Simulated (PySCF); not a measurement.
# Run report: BN$_{2}$H$_{5}$, NMR shielding calculation

- system: BN$_{2}$H$_{5}$, SMILES NBN
- method: GIAO KT3/pcSseg-1 NMR shielding, non-relativistic, gas phase (PySCF 2.14.0)

The run did not end well. The geometry comes from this level: GFN2-xTB.

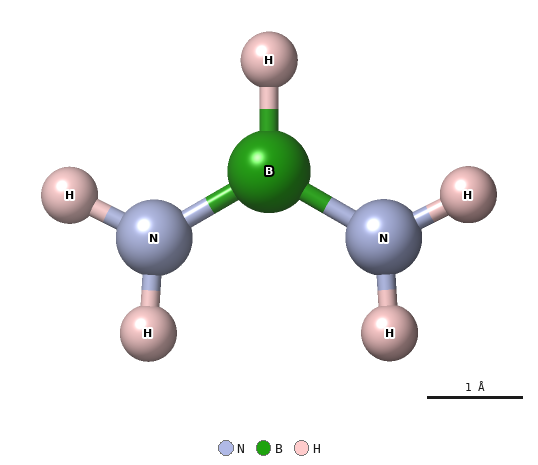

*The structure (ball-and-stick view, seen on its broad side).*

Bond lengths as drawn: B–H 1.17 Å, B–N 1.40 Å and H–N 1.00 Å.

### Input file
```
{"job": {"kind": "nmr", "xc": "KT3", "basis": "pcSseg-1", "pop": true, "scf": {"conv": 1e-15, "diis": false, "max_cycle": 84}}, "charge": 0, "multiplicity": 1}
N     -1.218370    -0.082012    -0.128587
B      0.082030    -0.437428     0.254364
N      1.164334     0.394914    -0.061881
H     -2.026832    -0.638666     0.076176
H     -1.436504     0.761121    -0.629850
H      0.263182    -1.434744     0.842738
H      2.113151     0.186298     0.186567
H      1.068066     1.259929    -0.564092
```

The first line tells a small driver script what to run in PySCF; the rest is the geometry in Å.

Hardware: 1 CPU thread, shared host.

Run as:
```bash
OMP_NUM_THREADS=1 python <driver script> task.json out
```

### Output
```
final grid: 60056 points
cycle   1  E = -139.4184404175  dE =  2.144e-01  |g| = 6.384e-01  |ddm| = 2.301e+00
cycle   2  E = -139.2875745176  dE =  1.309e-01  |g| = 9.880e-01  |ddm| = 1.212e+00
cycle   3  E = -139.0161485284  dE =  2.714e-01  |g| = 1.571e+00  |ddm| = 1.588e+00
cycle   4  E = -138.1420221572  dE =  8.741e-01  |g| = 2.301e+00  |ddm| = 2.736e+00
cycle   5  E = -137.0470028259  dE =  1.095e+00  |g| = 3.591e+00  |ddm| = 3.422e+00
cycle   6  E = -132.0336450703  dE =  5.013e+00  |g| = 4.226e+00  |ddm| = 3.606e+01
cycle   7  E = -129.4905170547  dE =  2.543e+00  |g| = 6.547e+00  |ddm| = 3.638e+01
cycle   8  E = -121.2641557036  dE =  8.226e+00  |g| = 5.552e+00  |ddm| = 3.066e+01
cycle   9  E = -125.6255650228  dE = -4.361e+00  |g| = 8.164e+00  |ddm| = 3.073e+01
cycle  10  E = -119.7847998281  dE =  5.841e+00  |g| = 5.505e+00  |ddm| = 3.361e+01
[... 64 cycles left out ...]
cycle  75  E = -125.0353152915  dE = -5.432e+00  |g| = 8.385e+00  |ddm| = 3.607e+01
cycle  76  E = -119.6035111906  dE =  5.432e+00  |g| = 5.472e+00  |ddm| = 3.607e+01
cycle  77  E = -125.0353152915  dE = -5.432e+00  |g| = 8.385e+00  |ddm| = 3.607e+01
cycle  78  E = -119.6035111906  dE =  5.432e+00  |g| = 5.472e+00  |ddm| = 3.607e+01
cycle  79  E = -125.0353152915  dE = -5.432e+00  |g| = 8.385e+00  |ddm| = 3.607e+01
cycle  80  E = -119.6035111906  dE =  5.432e+00  |g| = 5.472e+00  |ddm| = 3.607e+01
cycle  81  E = -125.0353152915  dE = -5.432e+00  |g| = 8.385e+00  |ddm| = 3.607e+01
cycle  82  E = -119.6035111906  dE =  5.432e+00  |g| = 5.472e+00  |ddm| = 3.607e+01
cycle  83  E = -125.0353152915  dE = -5.432e+00  |g| = 8.385e+00  |ddm| = 3.607e+01
cycle  84  E = -119.6035111906  dE =  5.432e+00  |g| = 5.472e+00  |ddm| = 3.607e+01
SCF not converged, last energy = -119.6035111906
```

### Outcome

- outcome: not converged
- total energy: −119.603511 hartree
- HOMO: 5.59 eV
- LUMO: 9.54 eV
- dipole moment: 44.91 D
- wall time: 23 s
- peak memory: 0.43 GiB

### Diagnosis

Some settings of this run were drawn to be unusual or wrong. The run did not converge. At least one of its steps failed, so the values that rest on that step are not results.

Hardware: one thread of Arm Neoverse N1. The machine was shared with other jobs.
